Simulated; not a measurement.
**C2H8ClGaS (SMILES [CH3][Ga-]([CH3])([SH2+])[Cl]): density, localisation and related maps**

Input file:

```
crystal:
  periodic: [false, false, false]
  atoms:
    - {symbol: C, position_ang: [-1.737979, -0.512487, -0.656153]}
    - {symbol: Ga, position_ang: [0.068774, 0.268165, -0.638030]}
    - {symbol: C, position_ang: [1.797866, -0.620309, -0.330039]}
    - {symbol: S, position_ang: [-0.108989, 1.531972, 1.728779]}
    - {symbol: Cl, position_ang: [0.233701, 2.109728, -1.823690]}
    - {symbol: H, position_ang: [-1.871098, -1.250113, 0.138769]}
    - {symbol: H, position_ang: [-2.496878, 0.265227, -0.553835]}
    - {symbol: H, position_ang: [-1.908278, -1.015420, -1.611374]}
    - {symbol: H, position_ang: [2.110601, -1.135291, -1.241831]}
    - {symbol: H, position_ang: [1.737763, -1.362403, 0.469581]}
    - {symbol: H, position_ang: [2.570316, 0.110217, -0.083294]}
    - {symbol: H, position_ang: [-1.163065, 0.848192, 2.204883]}
    - {symbol: H, position_ang: [0.767256, 0.762533, 2.396243]}
basis:
  gaussian: {orbitals: def2-TZVPP}
hamiltonian: {xc: pbe0, dispersion: d4}
output: {orbitals: {seedname: orbitals}}
```

Command:

```sh
dft run in.yaml --threads 4 --pin off --events-out ev --progress --plain --max-ram 11315MiB
```

Geometry: PBE0-D4/def2-TZVP.

Theory: RKS PBE0-D4/def2-TZVPP.

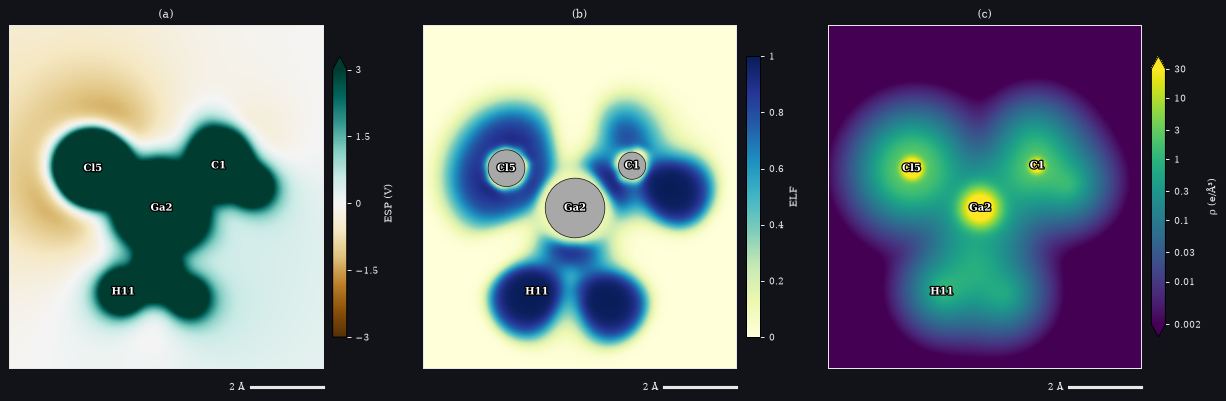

Figure 1. (a) electrostatic potential; (b) ELF; (c) electron density on the plane of atoms C1, Ga2 and Cl5. Grey discs cover the atomic cores in the ELF map.

> What do the fields say about this system?

Atoms in the plane: C, Ga, Cl and H.
C–Ga (1.97 Å): ρ is about 0.78 e/Å³ halfway; the ELF peaks at about 0.90 in the valence shell of C, 0.7 Å from its nucleus, and is about 0.55 at the midpoint.
Ga–Cl (2.20 Å): ρ at the midpoint is about 0.66 e/Å³; the ELF peaks at about 0.85 in the valence shell of Cl, 0.9 Å from its nucleus, and is about 0.55 at the midpoint.
The ELF also peaks beside Cl5, away from the bonds: lone-pair regions.
In this plane, outside the dense part of the molecule, the potential is most negative (−1.3 V) near Cl5.

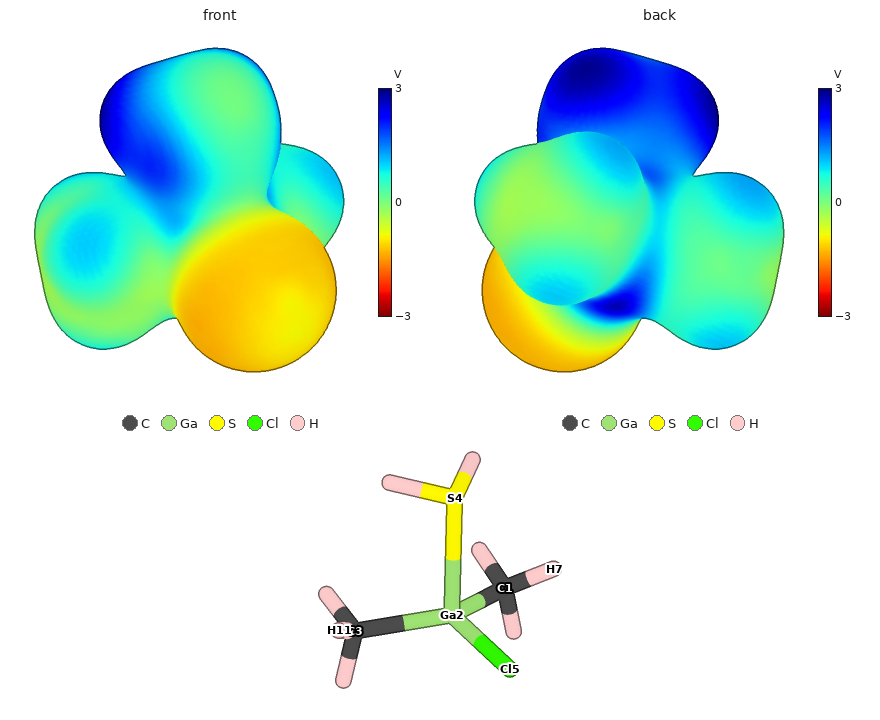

Figure 2. The molecular electrostatic potential painted on the density surface at 0.004 e/bohr³, seen from the front and from behind; red is negative and blue positive. The bare structure is drawn below in the same view.

> Which sites attract a positive test charge, and which a negative one?

A positive charge is drawn to the negative regions and a negative charge to the positive ones. The most negative region (about −1.3 V, or −30 kcal/mol for a unit charge) lies over Cl5, the most positive (about +2.9 V, or +67 kcal/mol for a unit charge) over H12 and H13.

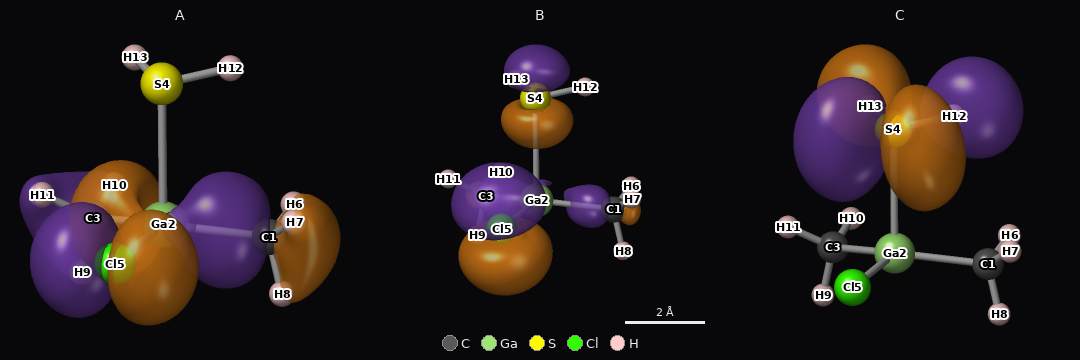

Figure 3. Three frontier orbitals at ±0.1 Å⁻³ᐟ² (orange and purple are the two phases), in no order.

> Which picture is the HOMO−1, the HOMO and the LUMO?

B is the HOMO−1 (−7.97 eV). Its weight (Hirshfeld) is mainly on Cl5 (about 70 %), S4 (about 15 %) and Ga2 (about 5 %); largely a lone pair of Cl5. A is the HOMO (−7.39 eV). Its weight (Hirshfeld) is mainly on Cl5 (about 40 %), C1 (about 20 %), C3 (about 20 %) and Ga2 (about 15 %). C is the LUMO (−0.52 eV). Its weight (Hirshfeld) is mainly on S4 (about 55 %), H12 (about 20 %) and H13 (about 20 %).

> What is the HOMO–LUMO gap?

6.87 eV between the orbital energies.

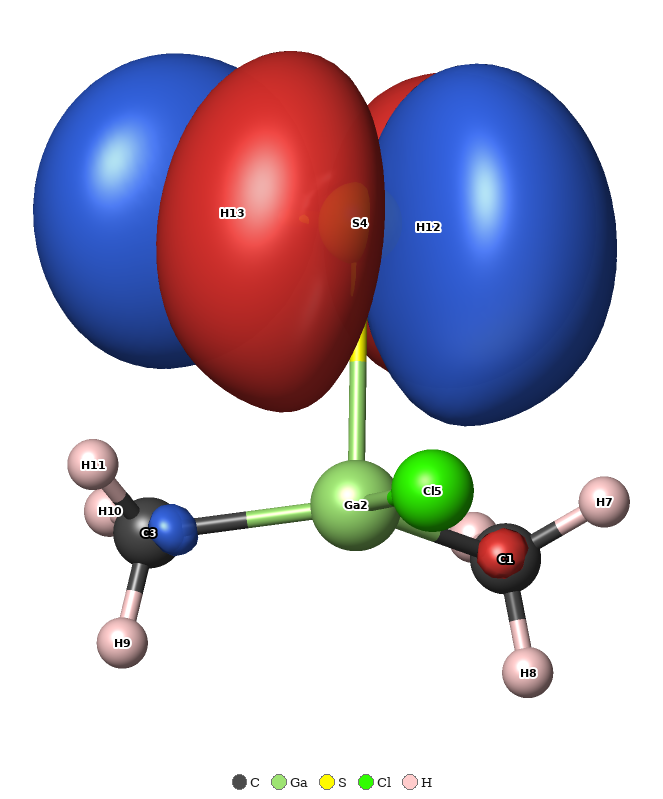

Figure 4. The LUMO at ±0.06 Å⁻³ᐟ² (blue and red are the two phases), seen at a tilt.

> What is the character of this orbital?

It lies mainly on S4 (about 55 %), H12 (about 20 %) and H13 (about 20 %). Its energy is −0.52 eV.

The PBE0-D4/def2-TZVPP single point behind this (13 atoms in its input) took 7 s of wall time on 4 threads of Arm Neoverse V2. The host was shared with other jobs. The program was a development build.
